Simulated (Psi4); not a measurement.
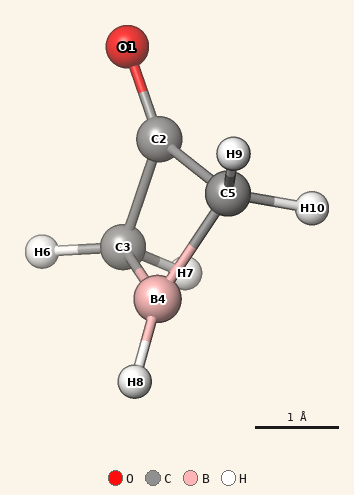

The input geometry (ball-and-stick view, seen at a tilt; atoms are numbered from 1 in the order of the input).

Single-point calculation of C$_{3}$H$_{5}$BO

- system: C$_{3}$H$_{5}$BO, SMILES O=C1CBC1
- method: HF/def2-TZVPP, RHF (Psi4 1.11)

The geometry comes from this level: PBE0-D4/def2-TZVP.

### The program's output
```
Psi4 1.11 release

   => Loading Basis Set <=

    Name: DEF2-TZVPP
    Role: ORBITAL
    Keyword: BASIS

         ---------------------------------------------------------
                                   SCF
                              RHF Reference
                        1 Threads,   1525 MiB Core
         ---------------------------------------------------------

  ==> Geometry <==

    Molecular point group: c1
    Full point group: C1

    Geometry (in Angstrom), charge = 0, multiplicity = 1:

       Center              X                  Y                   Z               Mass
    ------------   -----------------  -----------------  -----------------  -----------------
         O           -0.138206321512     0.274757850463    -1.671179456231    15.994914619570
         C            0.064293678488     0.192457850463    -0.495079456231    12.000000000000
         C            0.923893678488    -0.770242149537     0.320420543769    12.000000000000
         B           -0.184506321512    -0.553542149537     1.425620543769    11.009305360000
         C           -0.689906321512     0.758957850463     0.705320543769    12.000000000000
         H            1.219693678488    -1.719942149537    -0.123379456231     1.007825032230
         H            1.828993678488    -0.249142149537     0.666720543769     1.007825032230
         H           -0.543306321512    -1.171742149537     2.377120543769     1.007825032230
         H           -1.726006321512     1.070357850463     0.578920543769     1.007825032230
         H           -0.122006321512     1.599457850463     1.131720543769     1.007825032230

  Running in c1 symmetry.

  Rotational constants: A =      0.34511  B =      0.17891  C =      0.12863 [cm^-1]
  Rotational constants: A =  10346.04054  B =   5363.55847  C =   3856.22404 [MHz]
  Nuclear repulsion =  149.929808685093093

  Charge       = 0
  Multiplicity = 1
  Electrons    = 36
  Nalpha       = 18
  Nbeta        = 18

  ==> Algorithm <==

  SCF Algorithm Type is DF.
  DIIS disabled.
  MOM disabled.
  Fractional occupation disabled.
  Guess Type is SAD.
  Energy threshold   = 1.00e-06
  Density threshold  = 1.00e-06
  Integral threshold = 1.00e-12

  ==> Primary Basis <==

  Basis Set: DEF2-TZVPP
    Blend: DEF2-TZVPP
    Number of shells: 85
    Number of basis functions: 225
    Number of Cartesian functions: 255
    Spherical Harmonics?: true
    Max angular momentum: 3

   => Loading Basis Set <=

    Name: (DEF2-TZVPP AUX)
    Role: JKFIT
    Keyword: DF_BASIS_SCF

  ==> Integral Setup <==

  DFHelper Memory: AOs need 0.185 GiB; user supplied 1.118 GiB.
  SCF_SUBTYPE=INCORE selected. In-core MEM_DF algorithm will be used.
  Using in-core AOs.

  ==> MemDFJK: Density-Fitted J/K Matrices <==

    J tasked:                   Yes
    K tasked:                   Yes
    wK tasked:                   No
    Memory [MiB]:              1144
    Algorithm:                 Core
    Schwarz Cutoff:           1E-12
    Mask sparsity (%):       1.6751
    Fitting Condition:        1E-10

   => Auxiliary Basis Set <=

  Basis Set: (DEF2-TZVPP AUX)
    Blend: DEF2-UNIVERSAL-JKFIT
    Number of shells: 155
    Number of basis functions: 467
    Number of Cartesian functions: 549
    Spherical Harmonics?: true
    Max angular momentum: 4

  Minimum eigenvalue in the overlap matrix is 2.2774488681E-04.
  Reciprocal condition number of the overlap matrix is 2.3488627149E-05.
    Using symmetric orthogonalization.

  ==> Pre-Iterations <==

  SCF Guess: Superposition of Atomic Densities via on-the-fly atomic UHF (no occupation information).

   -------------------------
    Irrep   Nso     Nmo
   -------------------------
     A        225     225
   -------------------------
    Total     225     225
   -------------------------

  ==> Iterations <==

                           Total Energy        Delta E     RMS |[F,P]|

   @DF-RHF iter SAD:  -215.39776765411244   -2.15398e+02   0.00000e+00
   @DF-RHF iter   1:  -215.92722508064861   -5.29457e-01   2.52690e-03
   @DF-RHF iter   2:  -216.06496637260526   -1.37741e-01   1.32616e-03
   @DF-RHF iter   3:  -216.08958483683770   -2.46185e-02   8.14174e-04
   @DF-RHF iter   4:  -216.09549446521584   -5.90963e-03   5.99302e-04
   @DF-RHF iter   5:  -216.09769944109209   -2.20498e-03   4.73340e-04
   @DF-RHF iter   6:  -216.09880937529451   -1.10993e-03   3.95052e-04
   @DF-RHF iter   7:  -216.09957046488000   -7.61090e-04   3.29785e-04
   @DF-RHF iter   8:  -216.10007511439576   -5.04650e-04   2.79434e-04
   @DF-RHF iter   9:  -216.10045079873004   -3.75684e-04   2.35848e-04
   @DF-RHF iter  10:  -216.10071017289698   -2.59374e-04   2.00020e-04
   @DF-RHF iter  11:  -216.10090251600238   -1.92343e-04   1.69359e-04
   @DF-RHF iter  12:  -216.10103702017147   -1.34504e-04   1.43577e-04
   @DF-RHF iter  13:  -216.10113594027192   -9.89201e-05   1.21696e-04
   @DF-RHF iter  14:  -216.10120565520725   -6.97149e-05   1.03143e-04
   @DF-RHF iter  15:  -216.10125659518678   -5.09400e-05   8.74529e-05
   @DF-RHF iter  16:  -216.10129269222509   -3.60970e-05   7.41133e-05
   @DF-RHF iter  17:  -216.10131894393086   -2.62517e-05   6.28433e-05
   @DF-RHF iter  18:  -216.10133761936402   -1.86754e-05   5.32576e-05
   @DF-RHF iter  19:  -216.10135115521442   -1.35359e-05   4.51579e-05
   @DF-RHF iter  20:  -216.10136081177711   -9.65656e-06   3.82713e-05
   @DF-RHF iter  21:  -216.10136779381614   -6.98204e-06   3.24492e-05
   @DF-RHF iter  22:  -216.10137278496410   -4.99115e-06   2.75020e-05
   @DF-RHF iter  23:  -216.10137638745988   -3.60250e-06   2.33171e-05
   @DF-RHF iter  24:  -216.10137896648797   -2.57903e-06   1.97630e-05
   @DF-RHF iter  25:  -216.10138082564532   -1.85916e-06   1.67550e-05
   @DF-RHF iter  26:  -216.10138215801629   -1.33237e-06   1.42016e-05
   @DF-RHF iter  27:  -216.10138311762819   -9.59612e-07   1.20397e-05
   @DF-RHF iter  28:  -216.10138380585738   -6.88229e-07   1.02052e-05
   @DF-RHF iter  29:  -216.10138430121995   -4.95363e-07   8.65144e-06
   @DF-RHF iter  30:  -216.10138465668516   -3.55465e-07   7.33335e-06
   @DF-RHF iter  31:  -216.10138491241889   -2.55734e-07   6.21673e-06
   @DF-RHF iter  32:  -216.10138509600037   -1.83581e-07   5.26967e-06
   @DF-RHF iter  33:  -216.10138522803177   -1.32031e-07   4.46721e-06
   @DF-RHF iter  34:  -216.10138532283844   -9.48067e-08   3.78672e-06
   @DF-RHF iter  35:  -216.10138539100649   -6.81680e-08   3.21005e-06
   @DF-RHF iter  36:  -216.10138543996624   -4.89597e-08   2.72108e-06
   @DF-RHF iter  37:  -216.10138547516297   -3.51967e-08   2.30668e-06
   @DF-RHF iter  38:  -216.10138550044550   -2.52825e-08   1.95533e-06
   @DF-RHF iter  39:  -216.10138551861903   -1.81735e-08   1.65754e-06
   @DF-RHF iter  40:  -216.10138553167440   -1.30554e-08   1.40507e-06
   @DF-RHF iter  41:  -216.10138554105774   -9.38334e-09   1.19108e-06
   @DF-RHF iter  42:  -216.10138554779968   -6.74194e-09   1.00966e-06
   @DF-RHF iter  43:  -216.10138555264459   -4.84491e-09   8.55889e-07
  Energy and wave function converged.

  ==> Post-Iterations <==

    Orbital Energies [Eh]
    ---------------------

    Doubly Occupied:

       1A    -20.543751     2A    -11.333696     3A    -11.223008
       4A    -11.222983     5A     -7.629165     6A     -1.390808
       7A     -1.094863     8A     -0.930454     9A     -0.739947
      10A     -0.684274    11A     -0.644676    12A     -0.617234
      13A     -0.616765    14A     -0.551881    15A     -0.516330
      16A     -0.469045    17A     -0.464602    18A     -0.396744

    Virtual:

      19A      0.066732    20A      0.106720    21A      0.130842
      22A      0.137256    23A      0.144629    24A      0.199844
      25A      0.223058    26A      0.225899    27A      0.230844
      28A      0.248327    29A      0.273214    30A      0.301857
      31A      0.302933    32A      0.323349    33A      0.328862
      34A      0.372646    35A      0.417853    36A      0.431150
      37A      0.432033    38A      0.458491    39A      0.480313
      40A      0.493158    41A      0.512370    42A      0.524026
      43A      0.564414    44A      0.565312    45A      0.580381
      46A      0.582061    47A      0.610570    48A      0.612813
      49A      0.639214    50A      0.647638    51A      0.721489
      52A      0.749594    53A      0.768980    54A      0.801895
      55A      0.823035    56A      0.866058    57A      0.894589
      58A      0.897072    59A      0.909715    60A      0.945495
      61A      0.971778    62A      0.982327    63A      0.984320
      64A      1.050571    65A      1.092011    66A      1.099394
      67A      1.107837    68A      1.124478    69A      1.158592
      70A      1.167155    71A      1.211951    72A      1.212039
      73A      1.263935    74A      1.268149    75A      1.299660
      76A      1.327774    77A      1.350337    78A      1.373527
      79A      1.396870    80A      1.418255    81A      1.435932
      82A      1.441734    83A      1.493264    84A      1.554038
      85A      1.576894    86A      1.593577    87A      1.617620
      88A      1.652700    89A      1.669587    90A      1.720132
      91A      1.726217    92A      1.760748    93A      1.796287
      94A      1.813687    95A      1.841733    96A      1.855061
      97A      1.922995    98A      1.945869    99A      1.967517
     100A      2.036208   101A      2.088580   102A      2.096306
     103A      2.156570   104A      2.162026   105A      2.224939
     106A      2.265628   107A      2.290060   108A      2.314782
     109A      2.373109   110A      2.426096   111A      2.454399
     112A      2.516258   113A      2.521595   114A      2.557709
     115A      2.596260   116A      2.609974   117A      2.620767
     118A      2.666274   119A      2.716821   120A      2.733844
     121A      2.837345   122A      2.917242   123A      2.937814
     124A      2.951539   125A      2.962323   126A      3.002792
     127A      3.035448   128A      3.072440   129A      3.142587
     130A      3.185762   131A      3.197765   132A      3.334651
     133A      3.341999   134A      3.343941   135A      3.358397
     136A      3.358466   137A      3.408361   138A      3.413693
     139A      3.444409   140A      3.463555   141A      3.464752
     142A      3.494772   143A      3.542665   144A      3.594361
     145A      3.594949   146A      3.626197   147A      3.653700
     148A      3.659113   149A      3.682039   150A      3.710232
     151A      3.722116   152A      3.751108   153A      3.837205
     154A      3.851314   155A      3.861143   156A      3.900054
     157A      3.914746   158A      3.938675   159A      3.991035
     160A      3.997507   161A      4.026541   162A      4.038965
     163A      4.081745   164A      4.092220   165A      4.112902
     166A      4.121608   167A      4.163495   168A      4.189448
     169A      4.283489   170A      4.310675   171A      4.323904
     172A      4.358338   173A      4.373652   174A      4.397368
     175A      4.406708   176A      4.486185   177A      4.497528
     178A      4.510705   179A      4.585516   180A      4.587012
     181A      4.597490   182A      4.628737   183A      4.709504
     184A      4.710290   185A      4.770835   186A      4.838763
     187A      4.919949   188A      5.023577   189A      5.060934
     190A      5.081961   191A      5.119035   192A      5.157262
     193A      5.181093   194A      5.194043   195A      5.216935
     196A      5.232102   197A      5.294840   198A      5.301336
     199A      5.494566   200A      5.588279   201A      5.607352
     202A      5.633770   203A      5.648176   204A      5.659644
     205A      5.703607   206A      5.763945   207A      5.816834
     208A      5.868784   209A      5.993958   210A      6.103735
     211A      6.155702   212A      6.182095   213A      6.817442
     214A      6.921390   215A      7.011827   216A      7.026517
     217A      7.207798   218A      7.357946   219A      7.514077
     220A      7.645425   221A     16.475367   222A     24.280887
     223A     24.372635   224A     24.485477   225A     45.568563

    Final Occupation by Irrep:
              A
    DOCC [    18 ]
    NA   [    18 ]
    NB   [    18 ]

  @DF-RHF Final Energy:  -216.10138555264459

   => Energetics <=

    Nuclear Repulsion Energy =            149.9298086850930929
    One-Electron Energy =                -589.9219358813206782
    Two-Electron Energy =                 223.8907416435829703
    Total Energy =                       -216.1013855526445866

Computation Completed

Properties will be evaluated at   0.000000,   0.000000,   0.000000 [a0]

Properties computed using the SCF density matrix

 Multipole Moments:

 ------------------------------------------------------------------------------------
     Multipole            Electronic (a.u.)      Nuclear  (a.u.)        Total (a.u.)
 ------------------------------------------------------------------------------------

 L = 1.  Multiply by 2.5417464519 to convert [e a0] to [Debye]
 Dipole X            :         -0.5345595            0.7915542            0.2569946
 Dipole Y            :         -0.1586891            0.0876504           -0.0710387
 Dipole Z            :         -1.6135637            2.9739368            1.3603731
 Magnitude           :                                                    1.3862567

 ------------------------------------------------------------------------------------

	total time  =          9 seconds =       0.15 minutes
```

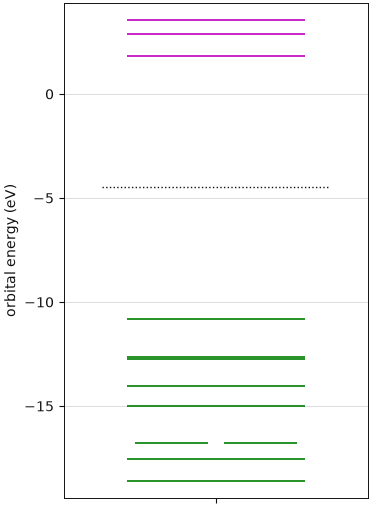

Orbital energies near the frontier; the dotted line parts filled from empty levels, and levels within 0.02 eV of each other stand side by side. Highest filled −10.80 eV, lowest empty 1.82 eV, 12.62 eV apart.

This output came from the following input.

### Input file (calc.py)
```python
import psi4

psi4.set_memory('1600 MB')
psi4.set_num_threads(1)
psi4.set_output_file('output.dat', False)

molecule = psi4.geometry("""
0 1
O     -0.193200     0.326500    -2.162500
C      0.009300     0.244200    -0.986400
C      0.868900    -0.718500    -0.170900
B     -0.239500    -0.501800     0.934300
C     -0.744900     0.810700     0.214000
H      1.164700    -1.668200    -0.614700
H      1.774000    -0.197400     0.175400
H     -0.598300    -1.120000     1.885800
H     -1.781000     1.122100     0.087600
H     -0.177000     1.651200     0.640400
symmetry c1
""")

psi4.set_options({
    'basis': 'def2-TZVPP',
    'scf_type': 'df',
    'diis': False,
    'scf_initial_accelerator': 'none',
    'maxiter': 80,
})

e = psi4.energy("scf")
print(f'scf energy: {e:.10f} Eh')
```

Command:
```bash
python calc.py
```

### Summary

| quantity | value |
| --- | --- |
| outcome | converged |
| total energy | −216.101386 hartree |
| basis functions | 225 |
| HOMO | −10.80 eV |
| LUMO | 1.82 eV |
| dipole moment | 3.52 D |
| hardware | 1 thread of Intel Xeon @ 2.90GHz (Ice Lake), 16 GiB of memory available, shared host |
| wall time | 11 s |
| peak memory | 0.42 GiB |
